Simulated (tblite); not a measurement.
## Run report: BNH6, frequency calculation

System: BNH6.
Method: GFN2-xTB harmonic vibrations, gas phase (tblite 0.8.0).

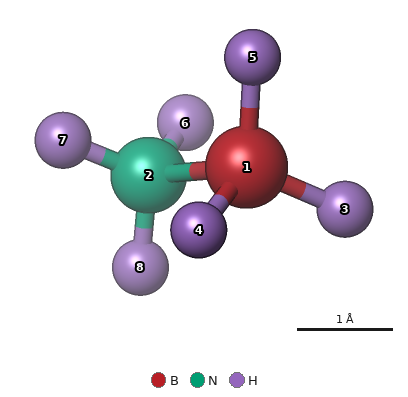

Figure 1. The structure (ball-and-stick view, seen at a tilt; atoms are numbered from 1 in the order of the input).

Key numbers

| quantity | value |
| --- | --- |
| outcome | converged |
| total energy | −195.9882 eV |
| zero-point energy | 42.2950 kcal/mol |
| hardware | 1 CPU thread, shared host |
| peak memory | 0.19 GiB |

The input
```
{"job": {"kind": "ir", "xc": "GFN2-xTB", "basis": "xTB"}, "charge": 0, "multiplicity": 1}
B     -0.821051     0.109557    -0.024562
N      0.823092    -0.104344     0.011962
H     -1.224178    -0.653097    -0.845234
H     -0.988308     1.249553    -0.324801
H     -1.200970    -0.144420     1.074975
H      1.017669    -1.065200     0.266549
H      1.215737     0.527353     0.699496
H      1.196124     0.099424    -0.907515
```

The first line tells a small driver script what to run in tblite; the rest is the geometry in Å.

Launch command:
```bash
OMP_NUM_THREADS=1 python <driver script> task.json out
```

What the program printed
```
mode    cm-1     km/mol
  1     240.6      0.00
  2     616.3     19.05
  3     617.4     18.91
  4     626.0     42.93
  5     961.7     89.68
  6     961.8     89.85
  7    1138.9     71.12
  8    1190.7    322.51
  9    1254.5     42.66
 10    1254.6     42.64
 11    1503.2     42.55
 12    1504.0     42.49
 13    2453.3    324.50
 14    2453.7    324.20
 15    2473.3    101.53
 16    3425.3      3.82
 17    3455.1     10.32
 18    3455.6     10.35
ZPE 176.964  H(298)-E 189.791  G(298)-E 117.837 kJ/mol  S 241.33 J/(mol K)
```

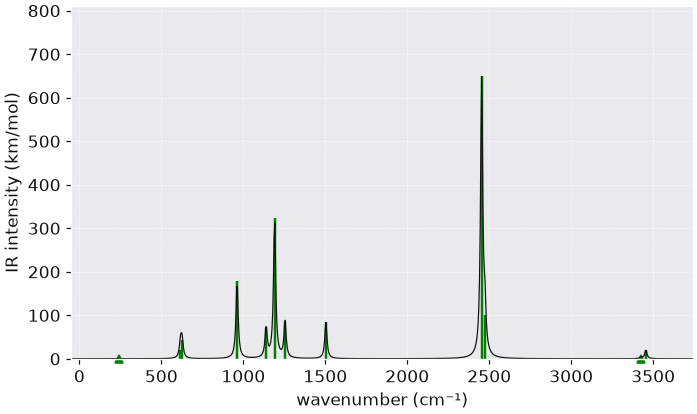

Figure 2. Harmonic infrared spectrum, unscaled: sticks (degenerate modes added up, dark ones marked on the axis) with a Lorentzian envelope of 16 cm⁻¹ full width, scaled to the tallest stick. 18 modes from 241 to 3456 cm⁻¹, none imaginary. The strongest line is at 2454 cm⁻¹ (649 km/mol).

The GFN2-xTB harmonic vibrations run behind this (8 atoms in its input) took 0.07 s of wall time on one thread of Arm Neoverse V2. The machine was shared with other jobs.
